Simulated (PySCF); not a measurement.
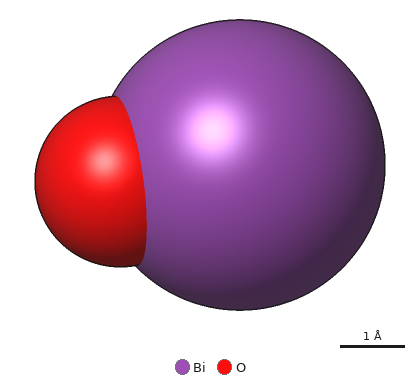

A diatomic species, drawn at its CCSD(T)/cc-pVDZ(-PP) bond length. State: charge +1, singlet. Program: PySCF 2.14.0; Bi cc-pVDZ-PP with ECP60, O cc-pVDZ; scalar-relativistic core potentials.

Give the equilibrium distance, the harmonic wavenumber and the dissociation energy to ground-configuration atoms with CCSD(T)/cc-pVDZ(-PP).

The species is BiO⁺.

```tsv
level	r_e (Å)	ω_e (cm⁻¹)	D_e (eV)
CCSD(T)/cc-pVDZ(-PP)	1.933	742	3.80
```

The run warned: large T1 diagnostic; the curve is not smooth near the minimum.
